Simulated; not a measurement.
# Electronic density of states of amorphous 71HfO₂-29Al₂O₃ (mol %) by PBEsol, PBE, r²SCAN and HSE06

Amorphous 71HfO₂-29Al₂O₃ (mol %). The cell has 86 atoms. It was melted and quenched with a classical force field, with Zr in place of Hf, then relaxed with PBE. The same atoms were then run with PBEsol, PBE, r²SCAN and HSE06, each at the Γ point alone. Each curve has its zero at its own highest filled level.

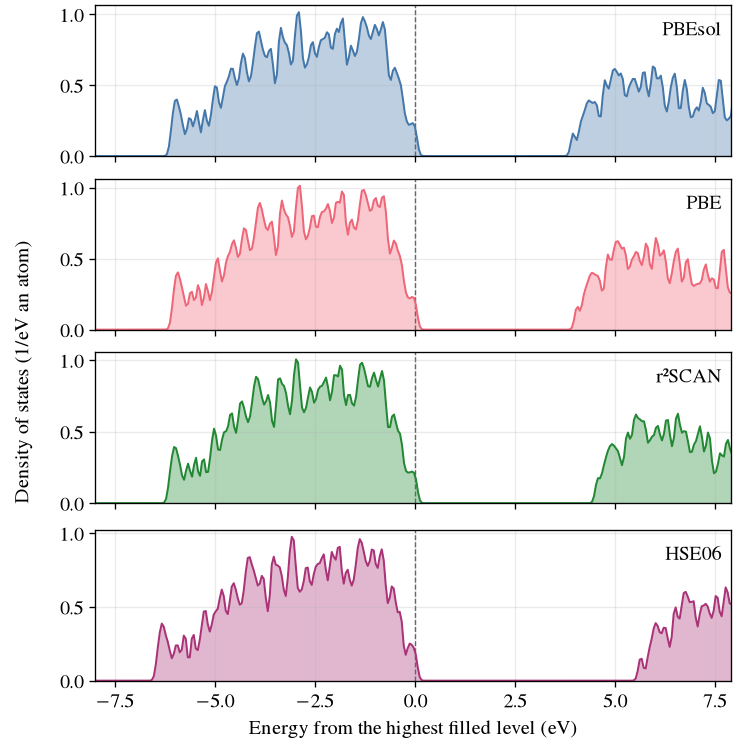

| functional | gap (eV) |
| --- | --- |
| PBEsol | 3.95 |
| PBE | 4.05 |
| r²SCAN | 4.56 |
| HSE06 | 5.64 |

From PBEsol to HSE06 the gap grows by 1.69 eV, from 3.95 to 5.64 eV. Spin–orbit coupling is left out.

Unless a measurement is named, the values are calculated.

What the underlying runs cost (SCF and DOS, Hf17Al14O55, 86 atoms, k-mesh 1×1×1), all on 4 threads of Arm Neoverse V1, shared host:

| level | cutoff | wall time |
| --- | --- | --- |
| PBE | 420 eV | 33 s |
| HSE06 | 420 eV | 9.2 min |
| r2SCAN | 500 eV | 61 s |
| PBEsol | 420 eV | 32 s |
